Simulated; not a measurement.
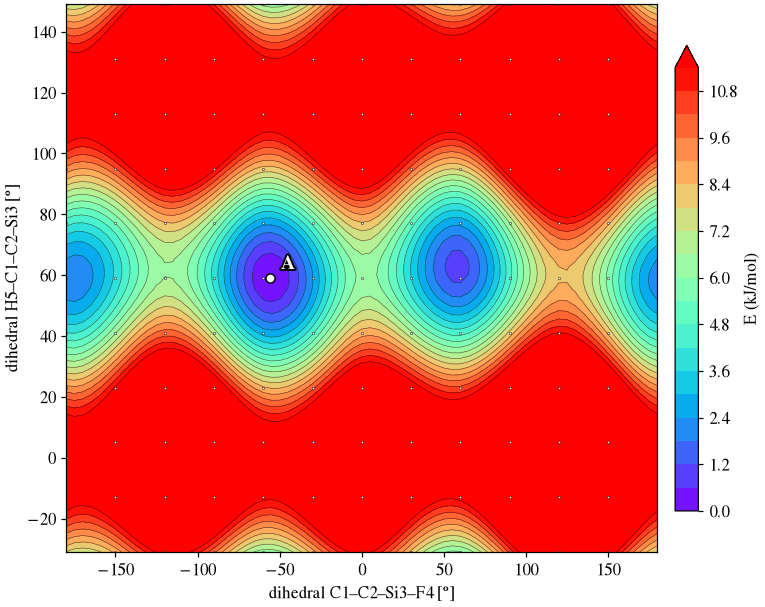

C₂H₆FSi, SMILES CC[SiH]F, spin multiplicity 2. First axis: dihedral C1–C2–Si3–F4. Second axis: dihedral H5–C1–C2–Si3. Nothing is relaxed (all other coordinates rigid). The grid has 12 × 11 points. Points are written as (first, second). Energies: kJ/mol, counted from the relaxed molecule at the same level. Level of theory: UKS PBE0-D4/def2-SVP.

The picture shows filled contours, dots at the grid points, one colour for all values above the top of the scale, the well A. Between grid points the surface is interpolated.

Estimate the position of the minimum and the force constants in these coordinates. Take the well at A.

Answer. The interpolated minimum is at dihedral C1–C2–Si3–F4 ≈ −56°, dihedral H5–C1–C2–Si3 ≈ 59°. The curvatures there are about 0.3 eV/rad² and 0.58 eV/rad², with a cross term of about 0.02 eV/rad². Round the minimum the two coordinates are nearly uncoupled. (1 eV is 96.5 kJ/mol.)

Run time: the run behind this (10 atoms in its input) needed 13 min of wall time on one thread of Arm Neoverse V1. The host was shared, so the time is rough. The program was a development build.
